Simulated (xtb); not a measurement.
# TaH2O2F3 (SMILES [OH][Ta]([OH])([F])([F])[F]): GFN1-xTB

Aim: the vertical singlet–triplet gap of TaH2O2F3 at GFN1-xTB, from 2 runs. 

The calculation is run with xtb 6.7.1.

3 further runs of the same task are left out: 3 set aside as unsound or not needed.

### 1 The molecule

TaH2O2F3: 8 atoms, total charge 0, spin state singlet. As SMILES, `[OH][Ta]([OH])([F])([F])[F]`. The shape is that of a PBE0-D4/def2-TZVP optimisation. This is one conformer, not always the lowest.

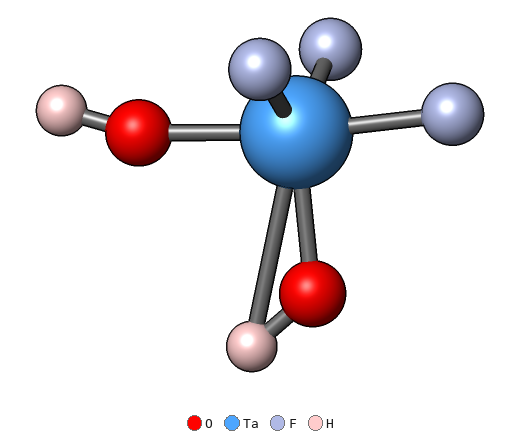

Viewed from a chosen angle; oxygen red, tantalum blue, fluorine light blue, hydrogen pink.

### 2 Energy and gradient at GFN1-xTB

Contents of in.coord:

```
$coord angs
    -1.0214000    -1.0725000    -0.8264000  O
    -0.1320000     0.4396000    -0.1440000  Ta
     1.0753000    -0.5520000     0.9070000  O
    -1.2462000     1.5979000    -1.1271000  F
     1.2930000     1.1090000    -1.1557000  F
    -0.8504000     1.2134000     1.4010000  F
    -0.8038000    -1.9810000    -0.6070000  H
     1.7776000    -0.8115000     1.4963000  H
$end
```

Launch:

```
$ xtb -u 0 --grad --gfn 1 -- in.coord > in.out 2> xtb.err
```

Output:

```text
* xtb version 6.7.1
[...]
          :  # basis functions                  34          :
[...]
          :  # electrons                        40          :
[...]
          :  Hamiltonian                  GFN1-xTB          :
[...]
          :  net charge                          0          :
          :  unpaired electrons                  0          :
[...]
   *** convergence criteria satisfied after 10 iterations ***
[...]
         ::                     SUMMARY                     ::
         :::::::::::::::::::::::::::::::::::::::::::::::::::::
         :: total energy             -28.111704280992 Eh    ::
         :: gradient norm              0.049968695144 Eh/a0 ::
         :: HOMO-LUMO gap              5.314425191984 eV    ::
         ::.................................................::
         :: SCC energy               -28.175320275238 Eh    ::
         :: -> electrostatic           0.256335894416 Eh    ::
         :: repulsion energy           0.065608238174 Eh    ::
         :: dispersion energy         -0.001992243927 Eh    ::
         :: halogen bond corr.         0.000000000000 Eh    ::
         :: add. restraining           0.000000000000 Eh    ::
         :: total charge               0.000000000000 e     ::
         :::::::::::::::::::::::::::::::::::::::::::::::::::::
[...]
        20        2.0000           -0.4577431             -12.4558 (HOMO)
        21                         -0.2624415              -7.1414 (LUMO)
[...]
     #   Z sym  total        # sym  WBO       # sym  WBO       # sym  WBO
 ---------------------------------------------------------------------------
     1   8 O    1.940 --     2 Ta   1.010     7 H    0.842
     2  73 Ta   4.526 --     1 O    1.010     3 O    0.982     6 F    0.823
                             4 F    0.823     5 F    0.823
     3   8 O    1.914 --     2 Ta   0.982     8 H    0.836
     4   9 F    0.912 --     2 Ta   0.823
     5   9 F    0.905 --     2 Ta   0.823
     6   9 F    0.906 --     2 Ta   0.823
     7   1 H    0.884 --     1 O    0.842
     8   1 H    0.873 --     3 O    0.836
 ---------------------------------------------------------------------------
[...]
          | TOTAL ENERGY              -28.111704280992 Eh   |
          | GRADIENT NORM               0.049968695144 Eh/α |
          | HOMO-LUMO GAP               5.314425191984 eV   |
           -------------------------------------------------
[...]
```

Standard error:

```text
normal termination of xtb
```

It took 0.034 s on 1 thread of Intel Xeon Platinum 8375C at 2.90GHz (Ice Lake), shared host.

### 3 The triplet

Contents of coord:

```
$coord
     -1.930166263693     -2.026731268661     -1.561669669391  o
     -0.249443848451      0.830723604385     -0.272120561946  ta
      2.032022501810     -1.043128820793      1.713981595036  o
     -2.354976696509      3.019593374540     -2.129910315066  f
      2.443415879141      2.095706272210     -2.183956482230  f
     -1.607023096382      2.292993679621      2.647506300601  f
     -1.518961858974     -3.743547452884     -1.147063757648  h
      3.359177159135     -1.533512750134      2.827597200278  h
$end
```

Launch:

```
$ xtb --uhf 2 --gfn 1 --grad -- coord > out.txt
```

Output:

```text
* xtb version 6.7.1
[...]
          :  # basis functions                  34          :
[...]
          :  # electrons                        40          :
[...]
          :  Hamiltonian                  GFN1-xTB          :
[...]
          :  net charge                          0          :
          :  unpaired electrons                  2          :
[...]
   *** convergence criteria satisfied after 20 iterations ***
[...]
         ::                     SUMMARY                     ::
         :::::::::::::::::::::::::::::::::::::::::::::::::::::
         :: total energy             -27.896782299304 Eh    ::
         :: gradient norm              0.051622107396 Eh/a0 ::
         :: HOMO-LUMO gap              0.048354461808 eV    ::
         ::.................................................::
         :: SCC energy               -27.960398293548 Eh    ::
         :: -> electrostatic           0.189375570875 Eh    ::
         :: repulsion energy           0.065608238171 Eh    ::
         :: dispersion energy         -0.001992243927 Eh    ::
         :: halogen bond corr.         0.000000000000 Eh    ::
         :: add. restraining           0.000000000000 Eh    ::
         :: total charge               0.000000000000 e     ::
         :::::::::::::::::::::::::::::::::::::::::::::::::::::
[...]
        21        0.7181           -0.2601322              -7.0786 (HOMO)
        22        0.2819           -0.2583552              -7.0302 (LUMO)
[...]
     #   Z sym  total        # sym  WBO       # sym  WBO       # sym  WBO
 ---------------------------------------------------------------------------
     1   8 o    1.816 --     2 ta   0.900     7 h    0.840
     2  73 ta   3.612 --     1 o    0.900     3 o    0.745     6 f    0.674
                             5 f    0.673     4 f    0.558
     3   8 o    1.684 --     8 h    0.834     2 ta   0.745
     4   9 f    0.689 --     2 ta   0.558
     5   9 f    0.786 --     2 ta   0.673
     6   9 f    0.786 --     2 ta   0.674
     7   1 h    0.878 --     1 o    0.840
     8   1 h    0.869 --     3 o    0.834
 ---------------------------------------------------------------------------
[...]
          | TOTAL ENERGY              -27.896782299304 Eh   |
          | GRADIENT NORM               0.051622107396 Eh/α |
          | HOMO-LUMO GAP               0.048354461808 eV   |
           -------------------------------------------------
[...]
```

Standard error:

```text
normal termination of xtb
```

It took 0.038 s on 1 thread of Intel Xeon Platinum 8375C at 2.90GHz (Ice Lake), shared host.

### 4 Summary of results

Level: GFN1-xTB.

| quantity | value |
| --- | --- |
| singlet: total energy | -28.11170 Eh |
| singlet: dipole moment | 5.76 D |
| singlet: HOMO energy | -12.46 eV |
| singlet: LUMO energy | -7.14 eV |
| singlet: HOMO–LUMO gap | 5.31 eV |
| singlet: dispersion energy | -5.23 kJ/mol |
| singlet: largest force on an atom | 1.534 eV/Å |
| triplet: total energy | -27.89678 Eh |
| triplet: dipole moment | 4.92 D |
| triplet: HOMO energy (partly filled) | -7.08 eV |
| triplet: LUMO energy | -7.03 eV |
| triplet: dispersion energy | -5.23 kJ/mol |
| triplet: largest force on an atom | 1.696 eV/Å |
| vertical energy of the triplet above the singlet | 5.848 eV |

In words: The method runs without spin polarisation, so open shells lack the exchange term that lowers high spin: such gaps come out too high and can have the wrong sign. The largest force (singlet) is 1.53 eV/Å: the shape isn't a stationary point for this species at this level. At this shape the triplet lies 5.85 eV (135 kcal/mol) above the singlet.
